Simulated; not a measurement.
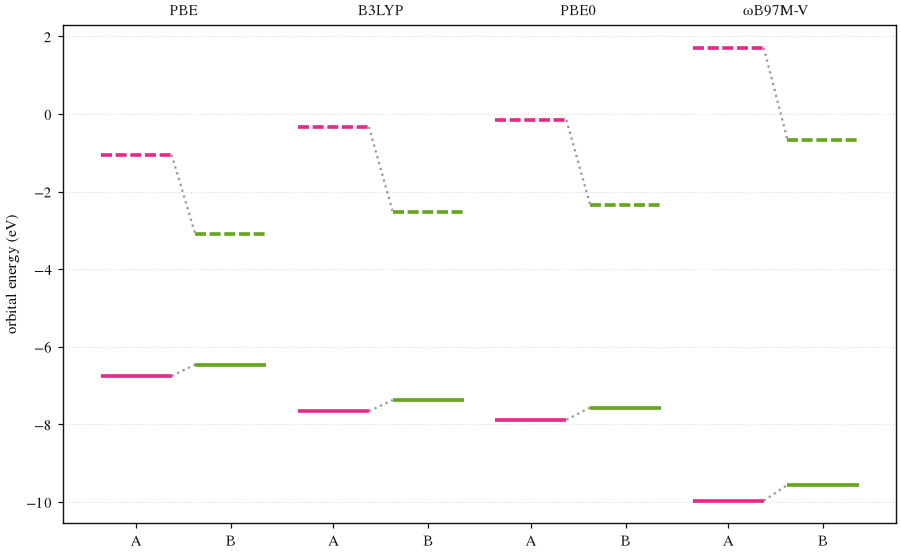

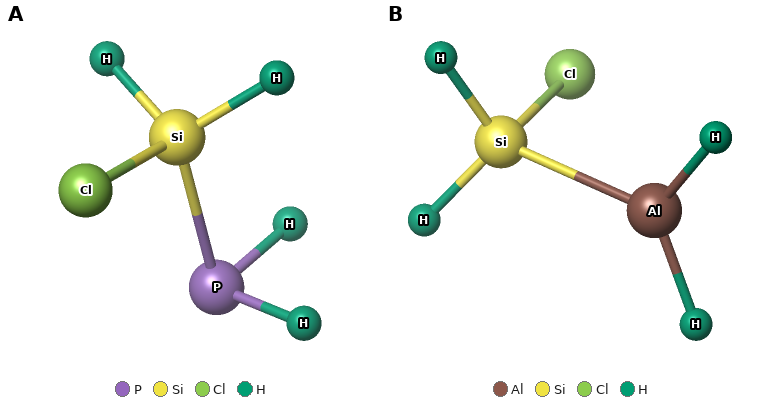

One change: A, SiPH₄Cl (SMILES P[SiH2]Cl), becomes B, AlSiH₄Cl (SMILES [AlH2][SiH2]Cl). PH₂ on Si is replaced by AlH₂. HOMO (solid) and LUMO (dashed) computed in def2-TZVPP at PBE0-D4/def2-TZVP geometries, both minima by their frequencies, gas phase. Empty levels above zero depend strongly on the basis.

**What does the change do to HOMO and LUMO?**

PBE: the HOMO rises by 0.29 eV, the LUMO falls by 2.05 eV, and the separation goes from 5.70 to 3.36 eV. B3LYP: the HOMO rises by 0.29 eV, the LUMO falls by 2.18 eV, and the separation goes from 7.33 to 4.86 eV. PBE0: the HOMO rises by 0.31 eV, the LUMO falls by 2.18 eV, and the separation goes from 7.73 to 5.23 eV. ωB97M-V: the HOMO rises by 0.41 eV, the LUMO falls by 2.38 eV, and the separation goes from 11.68 to 8.89 eV.

**Do the functionals agree on the effect?**

They agree on the direction for both levels; the HOMO shift lies between 0.29 and 0.41 eV and the LUMO shift between −2.38 and −2.05 eV, while the separations themselves differ by up to 6.0 eV between functionals.
